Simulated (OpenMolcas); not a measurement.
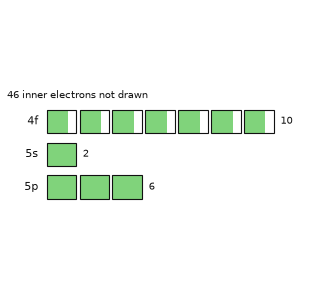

The outer shells of the leading configuration of the lowest level: a box for each of the 2l + 1 orbitals, shaded by the share of the shell that is filled, with the electron count at the right.

## Multiconfigurational calculation for Ho³⁺ complex (part 1 of 2)

Ho³⁺ with 8 ligands (F; cube, 2.46 Å), neutralised by 8 outer point charges of +0.62 e, whose field is part of the energies. Computed at this level: state-averaged CASSCF, active space 10 electrons in the shell 4f, basis ANO-RCC-VDZP on the metal and ANO-RCC-VDZP on the ligands, DKH2 scalar Hamiltonian, spin-orbit coupling by RASSI with atomic mean-field integrals (OpenMolcas).

Results in brief:

```tsv
quantity	value
outcome	converged
energy of the lowest spin-free term	−13403.07329 hartree
energy of the lowest spin-orbit level	−13403.10963 hartree
largest spread among components of a term	0.4 cm⁻¹
hardware	1 thread of Arm Neoverse V1, 24 GiB of memory available, shared host
wall time	2.2 min
peak memory	0.6 GiB
```

Notes:

Without dynamic correlation the splittings between terms come out too large, often by 20 to 50 %. Limits: high states of lower spin left out of the spin-orbit mixing; distances are set from ionic radii, not optimised; spin-free states above about 45,000 cm⁻¹ are left out of the spin-orbit step.

Input:
```
&GATEWAY
Coord
9

Ho 0.0 0.0 0.0
F 1.420282 1.420282 1.420282
F 1.420282 1.420282 -1.420282
F 1.420282 -1.420282 1.420282
F 1.420282 -1.420282 -1.420282
F -1.420282 1.420282 1.420282
F -1.420282 1.420282 -1.420282
F -1.420282 -1.420282 1.420282
F -1.420282 -1.420282 -1.420282
Basis=Ho.ANO-RCC-VDZP,F.ANO-RCC-VDZP
Group=XYZ
NoMove
AngMom=0.0 0.0 0.0
AMFI
RICD
XField
4 Angstrom 0
3.267803 3.267803 3.267803 0.625000
3.267803 3.267803 -3.267803 0.625000
3.267803 -3.267803 3.267803 0.625000
3.267803 -3.267803 -3.267803 0.625000
&SEWARD
&RASSCF
FileOrb=start.orb
Symmetry=1
Spin=5
nActEl=10 0 0
Inactive=35 32
Ras2=0 7
CIRoot=35 35 1
SDav=35
CIMx=300
Iter=150 100
PrWF=0.3
OrbListing=Nothing
MaxOrb=0
LevShft=1.0
>>> COPY $Project.JobIph JOB001
&RASSCF
FileOrb=start.orb
Symmetry=1
Spin=3
nActEl=10 0 0
Inactive=35 32
Ras2=0 7
CIRoot=162 162 1
SDav=210
CIMx=300
Iter=150 100
PrWF=0.3
OrbListing=Nothing
MaxOrb=0
CIOnly
LevShft=1.0
>>> COPY $Project.JobIph JOB002
&RASSCF
FileOrb=start.orb
Symmetry=1
Spin=1
nActEl=10 0 0
Inactive=35 32
Ras2=0 7
CIRoot=162 162 1
SDav=196
CIMx=300
Iter=150 100
PrWF=0.3
OrbListing=Nothing
MaxOrb=0
CIOnly
LevShft=1.0
>>> COPY $Project.JobIph JOB003
&RASSI
NrOfJobIphs=3 30 105 31
1 2 3 4 5 6 7 8 9 10 11 12 13 14 15 16 17 18 19 20 21 22 23 24 25 26 27
28 29 30
1 2 3 4 5 6 7 8 9 10 11 12 13 14 15 16 17 18 19 20 21 22 23 24 25 26 27
28 29 30 31 32 33 34 35 36 37 38 39 40 41 42 43 44 45 46 47 48 49 50 51
52 53 54 55 56 57 58 59 60 61 62 63 64 65 66 67 68 69 70 71 72 73 74 75
76 77 78 79 80 81 82 83 84 85 86 87 88 89 90 91 92 93 94 95 96 97 98 99
100 101 102 103 104 105
1 2 3 4 5 6 7 8 9 10 11 12 13 14 15 16 17 18 19 20 21 22 23 24 25 26 27
28 29 30 31
IphNames
JOB001
JOB002
JOB003
EJob
SpinOrbit
DIPRint=1.0
SOCoupling=1000.0
Subsets=2
Property=9
'ANGMOM' 1 'ANGMOM' 2 'ANGMOM' 3 'MLTPL  1' 1 'MLTPL  1' 2 'MLTPL  1' 3
'AMFI' 1 'AMFI' 2 'AMFI' 3
SOProperty=3
'ANGMOM' 1 'ANGMOM' 2 'ANGMOM' 3
```

The file start.orb holds starting orbitals from an earlier step. A driver script formed the levels outside the program, from RASSI's spin-orbit matrix and the active-space energies, averaged over the components of each term or state.

Command:
```bash
OMP_NUM_THREADS=1 MOLCAS_MEM=2457 MOLCAS_PROJECT=a pymolcas a.inp > a.log  # once for each step of the input, in one work folder
```

Log (extracts):
```
--- SEWARD ---
Basis set label: HO.ANO-RCC...7S6P4D2F1G.

      Electronic valence basis set:
      ------------------
      Associated Effective Charge  67.000000 au
      Associated Actual Charge     67.000000 au
      Nuclear Model: Point charge

      Shell  nPrim  nBasis  Cartesian Spherical Contaminant
         s      25       7        X
         p      22       6        X
         d      15       4                 X
         f      11       2                 X
         g       4       1                 X
                  Relativistic Douglas-Kroll-Hess integrals:
                    - DKH order of Hamiltonian: 2
                    - DKH order of Properties : 0
                  Atomic mean-field integrals
--- RASSCF ---
Wave function specifications:
      -----------------------------

      Number of closed shell electrons         134
      Number of electrons in active shells      10
      Max number of holes in RAS1 space          0
      Max nr of electrons in RAS3 space          0
      Number of inactive orbitals               67
      Number of active orbitals                  7
      Number of secondary orbitals             106
      Spin quantum number                      2.0
      State symmetry                             1
Orbital specifications:
      -----------------------

      Symmetry species                           1   2
                                                ag  au
      Frozen orbitals                            0   0
      Inactive orbitals                         35  32
      Active orbitals                            0   7
      RAS1 orbitals                              0   0
      RAS2 orbitals                              0   7
      RAS3 orbitals                              0   0
      Secondary orbitals                        57  49
      Deleted orbitals                           0   0
      Number of basis functions                 92  88
      Number of CSFs                            35
      Number of root(s) required                35
      Iter CI   SX   CI       RASSCF       Energy    max ROT     max BLB   max BLB  Level Ln srch  Step   QN
          iter iter root      energy       change     param      element    value   shift minimum  type update
 Nr of preliminary CI iterations:   1
      Total energies have been shifted. Add               -13000.00 au
        1   1    9    0  -401.84125508    0.00E+00  -5.05E-02   22  65 2 -3.69E-01*  1.48   0.00    SX    NO
        2   1   10    0  -402.81352265   -9.72E-01* -2.59E-02   17  56 2 -1.28E-01*  0.96   0.00    SX    NO
        3   1   10    0  -402.96424609   -1.51E-01* -8.75E-03   34  41 2  5.00E-02*  0.98   0.00    SX    NO
        4   1    9    0  -402.98193006   -1.77E-02*  6.77E-03   38  45 2 -3.67E-02*  0.88   0.00    SX    NO
        5   1    9    0  -402.98789732   -5.97E-03*  4.81E-03   34  41 2  2.39E-02*  0.93   1.06    QN   YES
        6   1    9    0  -402.99102227   -3.12E-03*  2.13E-03   36  43 2  8.19E-03*  0.90   1.45    LS   YES
        7   1    8    0  -402.99136225   -3.40E-04*  8.63E-04   29  80 2 -5.33E-03*  0.89   1.03    QN   YES
        8   1    8    0  -402.99154082   -1.79E-04*  8.25E-04   29  80 2 -2.76E-03*  0.89   1.97    LS   YES
        9   1    8    0  -402.99159745   -5.66E-05*  1.83E-04   10  51 1  1.60E-03*  0.89   1.01    QN   YES
       10   1    7    0  -402.99161194   -1.45E-05*  1.38E-04   15  50 1  4.56E-04*  0.89   1.76    LS   YES
       11   1    7    0  -402.99161518   -3.24E-06* -1.01E-04    8  51 2  7.93E-04*  0.89   0.99    QN   YES
       12   1    7    0  -402.99161848   -3.30E-06*  5.76E-05   10  51 1 -3.42E-04*  0.89   1.57    LS   YES
       13   1    7    0  -402.99161898   -5.08E-07* -2.37E-05   12  52 2  1.66E-04*  0.89   1.01    QN   YES
       14   1    6    0  -402.99161922   -2.34E-07* -1.11E-05   11  51 2  7.93E-05   0.89   1.47    LS   YES
       15   1    6    0  -402.99161924   -1.99E-08* -1.67E-05    8  51 2 -7.39E-05   0.89   2.50    LS   YES
       16   1    6    0  -402.99161918    5.43E-08* -1.22E-05   13  53 2 -1.66E-04*  0.89   0.03    QN   YES
       17   1    6    0  -402.99161926   -7.20E-08* -5.79E-06   10  51 1  6.13E-05   0.89   1.25    QN   YES
       18   1    5    0  -402.99161926   -1.94E-09  -1.71E-06   20  56 1 -4.69E-06   0.89   0.40    QN   YES
      Convergence after 18 iterations
       19   1    5    0  -402.99161925    5.27E-09  -1.71E-06   13  53 2  2.43E-06   0.89   0.40    QN   YES
      Natural orbitals and occupation numbers for root  1
      sym 2:   1.832736   1.000000   1.167264   1.167264   1.832736   1.832736   1.167264
      Natural orbitals and occupation numbers for root  2
      sym 2:   1.770497   1.146985   1.402758   1.513289   1.600628   1.460389   1.105454
      Natural orbitals and occupation numbers for root  3
      sym 2:   1.545050   1.044839   1.064221   1.399961   1.598644   1.917955   1.429329
::    RASSCF root number  1 Total energy: -13403.07328592
::    RASSCF root number  2 Total energy: -13403.07292771
::    RASSCF root number  3 Total energy: -13403.07292771
::    RASSCF root number  4 Total energy: -13403.07292771
::    RASSCF root number  5 Total energy: -13403.07288069
::    RASSCF root number  6 Total energy: -13403.07274380
::    RASSCF root number  7 Total energy: -13403.07274380
::    RASSCF root number  8 Total energy: -13403.07274380
::    RASSCF root number  9 Total energy: -13403.07175863
::    RASSCF root number 10 Total energy: -13403.07175863
::    RASSCF root number 11 Total energy: -13403.07150414
::    RASSCF root number 12 Total energy: -13403.07150414
::    RASSCF root number 13 Total energy: -13403.07150414
::    RASSCF root number 14 Total energy: -13402.99248761
::    RASSCF root number 15 Total energy: -13402.99162784
::    RASSCF root number 16 Total energy: -13402.99149385
::    RASSCF root number 17 Total energy: -13402.99149385
::    RASSCF root number 18 Total energy: -13402.99149385
::    RASSCF root number 19 Total energy: -13402.99146456
::    RASSCF root number 20 Total energy: -13402.99146456
::    RASSCF root number 21 Total energy: -13402.99146456
::    RASSCF root number 22 Total energy: -13402.94611844
::    RASSCF root number 23 Total energy: -13402.94611844
::    RASSCF root number 24 Total energy: -13402.94592518
::    RASSCF root number 25 Total energy: -13402.94592518
::    RASSCF root number 26 Total energy: -13402.94592518
::    RASSCF root number 27 Total energy: -13402.94568261
::    RASSCF root number 28 Total energy: -13402.94445891
::    RASSCF root number 29 Total energy: -13402.94445891
::    RASSCF root number 30 Total energy: -13402.94445891
--- RASSCF ---
Wave function specifications:
      -----------------------------

      Number of closed shell electrons         134
      Number of electrons in active shells      10
      Max number of holes in RAS1 space          0
      Max nr of electrons in RAS3 space          0
      Number of inactive orbitals               67
      Number of active orbitals                  7
      Number of secondary orbitals             106
      Spin quantum number                      1.0
      State symmetry                             1
Orbital specifications:
      -----------------------

      Symmetry species                           1   2
                                                ag  au
      Frozen orbitals                            0   0
      Inactive orbitals                         35  32
      Active orbitals                            0   7
      RAS1 orbitals                              0   0
      RAS2 orbitals                              0   7
      RAS3 orbitals                              0   0
      Secondary orbitals                        57  49
      Deleted orbitals                           0   0
      Number of basis functions                 92  88
      Number of CSFs                           210
      Number of root(s) required               162
      Iter CI   SX   CI       RASSCF       Energy    max ROT     max BLB   max BLB  Level Ln srch  Step   QN
          iter iter root      energy       change     param      element    value   shift minimum  type update
 Nr of preliminary CI iterations:   1
        1   1    0    0-13402.88187800    0.00E+00   0.00E+00   33  40 2 -9.43E-03*  0.00   0.00    SX    NO
      Natural orbitals and occupation numbers for root  1
      sym 2:   1.451080   1.400715   1.433426   1.400518   1.449054   1.448081   1.417126
      Natural orbitals and occupation numbers for root  2
      sym 2:   1.439804   1.402474   1.404488   1.423206   1.451471   1.451590   1.426967
      Natural orbitals and occupation numbers for root  3
      sym 2:   1.451277   1.400600   1.430325   1.420741   1.449184   1.447905   1.399969
::    RASSCF root number  1 Total energy: -13402.97629296
::    RASSCF root number  2 Total energy: -13402.97629296
::    RASSCF root number  3 Total energy: -13402.97629296
::    RASSCF root number  4 Total energy: -13402.97629216
::    RASSCF root number  5 Total energy: -13402.97629216
::    RASSCF root number  6 Total energy: -13402.97629216
::    RASSCF root number  7 Total energy: -13402.97628360
::    RASSCF root number  8 Total energy: -13402.97628360
::    RASSCF root number  9 Total energy: -13402.97614944
::    RASSCF root number 10 Total energy: -13402.97614944
::    RASSCF root number 11 Total energy: -13402.97614944
::    RASSCF root number 12 Total energy: -13402.97612989
::    RASSCF root number 13 Total energy: -13402.97612989
::    RASSCF root number 14 Total energy: -13402.97612989
::    RASSCF root number 15 Total energy: -13402.97611471
::    RASSCF root number 16 Total energy: -13402.94972330
::    RASSCF root number 17 Total energy: -13402.94972330
::    RASSCF root number 18 Total energy: -13402.94972330
::    RASSCF root number 19 Total energy: -13402.94963306
::    RASSCF root number 20 Total energy: -13402.94963306
::    RASSCF root number 21 Total energy: -13402.94942923
::    RASSCF root number 22 Total energy: -13402.94942923
::    RASSCF root number 23 Total energy: -13402.94942923
::    RASSCF root number 24 Total energy: -13402.94891123
::    RASSCF root number 25 Total energy: -13402.94891123
::    RASSCF root number 26 Total energy: -13402.94891123
::    RASSCF root number 27 Total energy: -13402.93961845
::    RASSCF root number 28 Total energy: -13402.93961845
::    RASSCF root number 29 Total energy: -13402.93932713
::    RASSCF root number 30 Total energy: -13402.93932713
--- RASSCF ---
Wave function specifications:
      -----------------------------

      Number of closed shell electrons         134
      Number of electrons in active shells      10
      Max number of holes in RAS1 space          0
      Max nr of electrons in RAS3 space          0
      Number of inactive orbitals               67
      Number of active orbitals                  7
      Number of secondary orbitals             106
      Spin quantum number                      0.0
      State symmetry                             1
Orbital specifications:
      -----------------------

      Symmetry species                           1   2
                                                ag  au
      Frozen orbitals                            0   0
      Inactive orbitals                         35  32
      Active orbitals                            0   7
      RAS1 orbitals                              0   0
      RAS2 orbitals                              0   7
      RAS3 orbitals                              0   0
      Secondary orbitals                        57  49
      Deleted orbitals                           0   0
      Number of basis functions                 92  88
      Number of CSFs                           196
      Number of root(s) required               162
      Iter CI   SX   CI       RASSCF       Energy    max ROT     max BLB   max BLB  Level Ln srch  Step   QN
          iter iter root      energy       change     param      element    value   shift minimum  type update
 Nr of preliminary CI iterations:   1
        1   1    0    0-13402.80047306    0.00E+00   0.00E+00   33  40 2 -1.64E-02*  0.00   0.00    SX    NO
      Natural orbitals and occupation numbers for root  1
      sym 2:   1.645994   1.075106   1.271355   1.320080   1.798825   1.596297   1.292343
      Natural orbitals and occupation numbers for root  2
      sym 2:   1.748609   1.075150   1.340972   1.663800   1.644993   1.264981   1.261494
      Natural orbitals and occupation numbers for root  3
      sym 2:   1.655614   1.075111   1.272186   1.288183   1.793624   1.593300   1.321982
::    RASSCF root number  1 Total energy: -13402.91803057
::    RASSCF root number  2 Total energy: -13402.91803057
::    RASSCF root number  3 Total energy: -13402.91803057
::    RASSCF root number  4 Total energy: -13402.91770556
::    RASSCF root number  5 Total energy: -13402.91770556
::    RASSCF root number  6 Total energy: -13402.91765660
::    RASSCF root number  7 Total energy: -13402.91765660
::    RASSCF root number  8 Total energy: -13402.91765660
::    RASSCF root number  9 Total energy: -13402.91760860
::    RASSCF root number 10 Total energy: -13402.91715300
::    RASSCF root number 11 Total energy: -13402.91715300
::    RASSCF root number 12 Total energy: -13402.91715300
::    RASSCF root number 13 Total energy: -13402.91683086
::    RASSCF root number 14 Total energy: -13402.91683086
::    RASSCF root number 15 Total energy: -13402.91683086
::    RASSCF root number 16 Total energy: -13402.91682886
::    RASSCF root number 17 Total energy: -13402.91682886
::    RASSCF root number 18 Total energy: -13402.90028540
::    RASSCF root number 19 Total energy: -13402.90028540
::    RASSCF root number 20 Total energy: -13402.89957697
::    RASSCF root number 21 Total energy: -13402.89957697
::    RASSCF root number 22 Total energy: -13402.89957697
::    RASSCF root number 23 Total energy: -13402.88709426
::    RASSCF root number 24 Total energy: -13402.88709426
::    RASSCF root number 25 Total energy: -13402.88709426
::    RASSCF root number 26 Total energy: -13402.88596097
::    RASSCF root number 27 Total energy: -13402.88596097
::    RASSCF root number 28 Total energy: -13402.88591382
::    RASSCF root number 29 Total energy: -13402.88591382
::    RASSCF root number 30 Total energy: -13402.88591382
```

(Continued in part 2.)
